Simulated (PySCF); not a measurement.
CBrCl$_{3}$: geometry relaxation

- system: CBrCl$_{3}$
- method: PBE0-D3(BJ)/def2-SVP geometry optimisation, gas phase (PySCF 2.14.0)

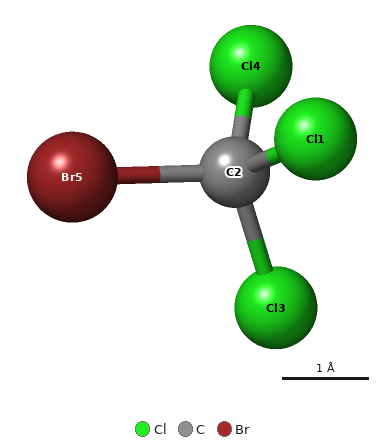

**Figure 1.** The structure as given in the input (ball-and-stick view, seen at a tilt; atoms are numbered from 1 in the order of the input).

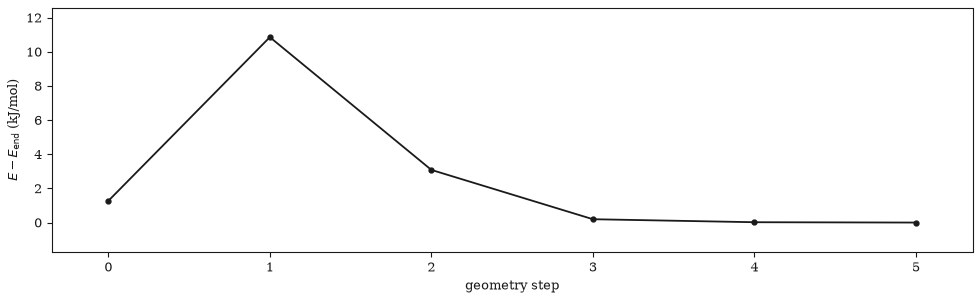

**Figure 2.** Progress of the relaxation, step by step (steps are counted from 0).

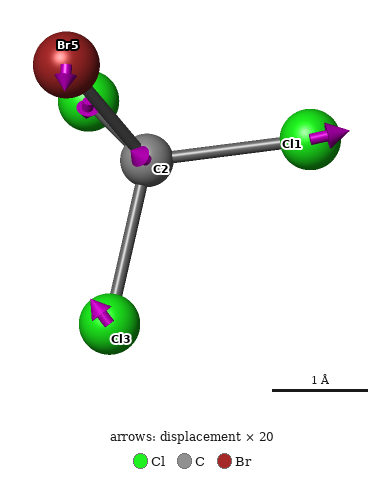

**Figure 3.** The starting structure with the displacements as pink arrows, magnified 20 times (ball-and-stick view, seen at an oblique angle). The two geometries are laid on each other by the best rigid fit. The energy falls by 1.27 kJ/mol in 5 geometry steps. The largest force component goes from 0.5 to 0.016 eV/Å. The largest move after the best rigid fit is that of Cl1, 0.022 Å. Largest moves by element: Cl 0.022 Å, Br 0.014 Å, C 0.014 Å. Among the contacts that change: Cl1–C2 1.737 → 1.765 Å, C2–Br5 1.965 → 1.947 Å, C2–Cl4 1.757 → 1.766 Å, C2–Cl3 1.775 → 1.767 Å. (Atoms are counted from 1 in the order of the input.)

The input and output of the run follow.

**Input**
```
{"job": {"xc": "PBE0", "basis": "def2-SVP", "d3": "d3bj", "grid": 1, "maxiter": 30, "shake": 0.01, "kind": "geom"}, "charge": 0, "multiplicity": 1}
Cl    -0.866720     1.508080    -0.194730
C     -0.047020    -0.010660    -0.001570
Cl    -0.593210    -1.148350    -1.250370
Cl    -0.346410    -0.667280     1.600170
Br     1.886920     0.284240    -0.191400
```

The first line tells a small driver script what to run in PySCF; the rest is the geometry in Å.

Launched with:
```bash
OMP_NUM_THREADS=1 python <driver script> task.json out
```

**Output**
```
step   0  E = -3991.26792422  max force = 0.009725
step   1  E = -3991.26427225  max force = 0.023462
step   2  E = -3991.26723290  max force = 0.012813
step   3  E = -3991.26833287  max force = 0.003228
step   4  E = -3991.26839985  max force = 0.001197
step   5  E = -3991.26840737  max force = 0.000309
optimisation converged
```

**Trajectory as extended XYZ (Å, eV, eV/Å), 6 frames, from step=0 to step=5**
```
5
Properties=species:S:1:pos:R:3:forces:R:3 step=0 energy=-108607.93220
Cl   -0.8667    1.5081   -0.1947   -0.3161   0.5001  -0.0575
C    -0.0470   -0.0107   -0.0016    0.4621  -0.3252  -0.1698
Cl   -0.5932   -1.1483   -1.2504    0.0875   0.0439   0.1531
Cl   -0.3464   -0.6673    1.6002   -0.1083  -0.1435   0.1372
Br    1.8869    0.2842   -0.1914   -0.1251  -0.0753  -0.0629
5
Properties=species:S:1:pos:R:3:forces:R:3 step=1 energy=-108607.83282
Cl   -0.4088    1.6703   -0.4769    0.0516  -0.6040  -0.1633
C     0.0158   -0.0055   -0.0352    0.7364   0.4837   0.9083
Cl    0.1565   -0.0458    1.7771   -0.1698  -0.1611  -0.7293
Cl    1.6698   -0.3972   -0.6774   -1.2065  -0.0021   0.0465
Br   -1.3818   -1.2461   -0.5848    0.5884   0.2835  -0.0622
5
Properties=species:S:1:pos:R:3:forces:R:3 step=2 energy=-108607.91338
Cl   -0.4089    1.6602   -0.4927    0.0283  -0.2896  -0.0020
C     0.0215    0.0079   -0.0111    0.5726   0.2803   0.5649
Cl    0.1515   -0.0548    1.7861   -0.1036  -0.0173  -0.5764
Cl    1.6309   -0.4064   -0.6897   -0.6589   0.0146   0.0854
Br   -1.3435   -1.2311   -0.5899    0.1616   0.0121  -0.0719
5
Properties=species:S:1:pos:R:3:forces:R:3 step=3 energy=-108607.94331
Cl   -0.4059    1.6541   -0.4880   -0.0442   0.0795  -0.0314
C     0.0328    0.0227    0.0101    0.1198  -0.0049   0.1310
Cl    0.1471   -0.0503    1.7752   -0.0225   0.0089  -0.0159
Cl    1.5874   -0.4198   -0.6965    0.1129   0.0055  -0.0403
Br   -1.3101   -1.2311   -0.5981   -0.1660  -0.0890  -0.0434
5
Properties=species:S:1:pos:R:3:forces:R:3 step=4 energy=-108607.94514
Cl   -0.4073    1.6528   -0.4896   -0.0142   0.0387  -0.0118
C     0.0370    0.0214    0.0118    0.0442  -0.0103   0.0616
Cl    0.1457   -0.0504    1.7766   -0.0020  -0.0007  -0.0488
Cl    1.5946   -0.4168   -0.6978    0.0043   0.0006   0.0078
Br   -1.3185   -1.2312   -0.5982   -0.0323  -0.0283  -0.0088
5
Properties=species:S:1:pos:R:3:forces:R:3 step=5 energy=-108607.94534
Cl   -0.4079    1.6542   -0.4901   -0.0029   0.0057  -0.0033
C     0.0382    0.0219    0.0126    0.0031  -0.0159   0.0132
Cl    0.1461   -0.0512    1.7747   -0.0023   0.0046  -0.0073
Cl    1.5955   -0.4167   -0.6966   -0.0022   0.0025  -0.0013
Br   -1.3205   -1.2324   -0.5980    0.0042   0.0031  -0.0012
```

**Summary**

| quantity | value |
| --- | --- |
| outcome | converged |
| total energy | −3991.268407 hartree |
| dipole moment | 0.06 D |
| point group | C3v |
| hardware | 1 CPU thread, shared host |
| wall time | 23 s |
| peak memory | 0.44 GiB |

Hardware used: one thread of Arm Neoverse V2. The machine was shared with other jobs.
